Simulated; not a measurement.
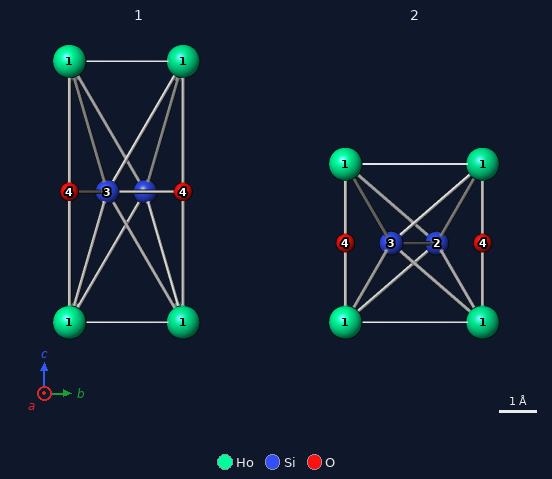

Two geometries of solid HoSi₂O (a generated structure, set up in P6/mmm) (coarse preliminary run), drawn at one scale. One is the start of a relaxation, the other its converged end. Style: ball-and-stick. Shown: the cell of the calculation, along the a axis.

Computed with an electronic-structure code, DFT PBE, scalar-relativistic, plane waves, PAW; 4f electrons in the core of a trivalent norm-conserving potential. Settings: plane-wave cutoff 690 eV; k-point mesh 6 × 6 × 4; occupations gaussian; smearing width 0.1 eV; no spin polarisation; cell and atoms relaxed; force threshold 0.04 eV/Å; at most 70 steps.

### Which geometry has the lower energy?

Structure 2 is the relaxed one. Over 11 accepted moves (14 points after the start) the energy falls by 1790 meV per atom. All forces vanish by symmetry, so only the cell relaxes. The pressure goes from 24.09 to 0.04 GPa. The line search rejected the trial step at point 9 of the run. At 2 points the geometry stayed and the basis and grid were re-selected for the new cell (energy shift of 6.7 meV per atom at most each time). The atoms keep their places relative to the cell (all moves are under 0.005 Å). The volume changes by −11.7 %, with a = b 3.568 → 4.306 Å (+20.7 %), c 7.097 → 4.303 Å (−39.4 %). Near-neighbour distances that change, for instance: Ho1–O4 3.548 → 2.152 Å, Ho1–Si2 4.103 → 3.288 Å, Ho1–Ho1 3.568 → 4.306 Å, Si2–Si3 2.060 → 2.486 Å. The space group stays P6/mmm (No. 191).

Cost: the PBE cell relaxation behind this (4 atoms in its input) took 54 s of wall time on one thread of Arm Neoverse V2, with a peak memory of 0.37 GiB. The command was `dft run input.yaml --threads 1 --pin off --max-ram 2560MiB --backend cpu --events-out ev --progress --plain --runs-dir out`. The host was shared, and the program was a development build.
